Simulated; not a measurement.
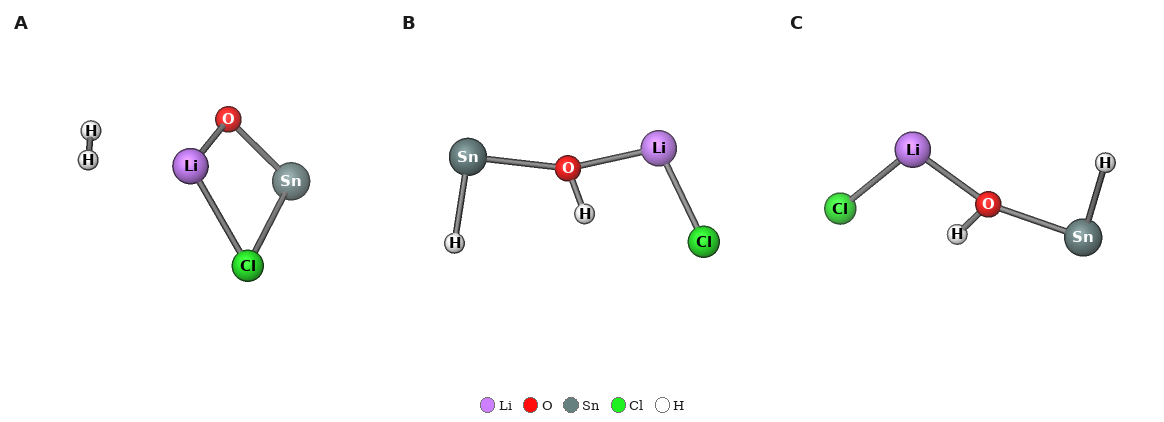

3 stationary structures of one formula. Geometries: PBE0-D4/def2-TZVP. Electronic energies: RHF-CCSD(T) (frozen core)/def2-TZVPP, without zero-point energy. No frequency run is at hand to confirm each as a minimum.

Which is lowest in energy, and by how much?

Answer. A is lowest (C1); C lies 21.4 kJ/mol above it, B lies 23.7 kJ/mol above it.

Cost: 3 timed runs behind this (CCSD(T)/def2-TZVPP; inputs of 6 atoms) took 69 s of wall time each, on 2 threads of Arm Neoverse V1. The hosts were shared, and the program was a development build.
